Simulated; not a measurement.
# Atoms in CdF₂

CdF₂ (space group P3̄, No. 147), with a = 5.849 Å and c = 3.493 Å. Cell and atoms were relaxed with LDA.

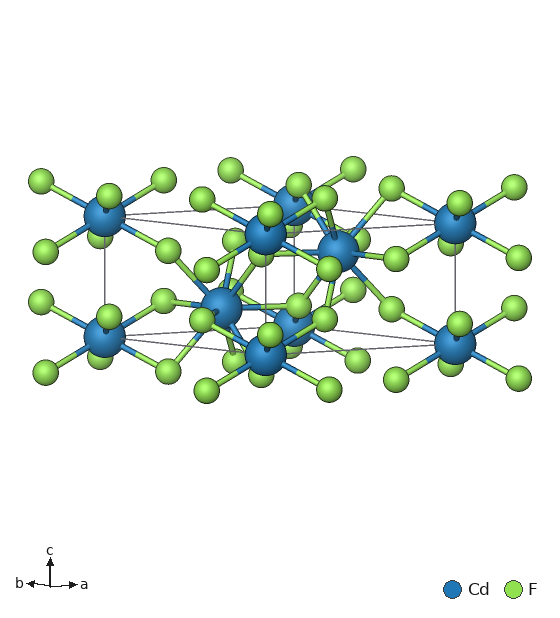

The frame is the conventional cell. Atoms beyond the cell are drawn where they complete the neighbours of those inside.

Of the 3 Cd atoms in the cell, 1 has six F neighbours, 2.21 Å away. The other 2 have nine F neighbours, 2.30–2.37 Å away, at the corners of a distorted tricapped trigonal prism. Each F is bound to four Cd. The bonds link all atoms into one three-dimensional net.

The conventional cell holds 3 formula units in 103.5 Å³, which makes a density of 7.24 g/cm³. The structure was constructed for the calculation and doesn't come from an experiment.

Cost of the run (cell relaxation, LDA, CdF2, 9 atoms, k-mesh 6×6×6, cutoff 420 eV): 49 s of wall time on 4 threads of Arm Neoverse V2, shared host.
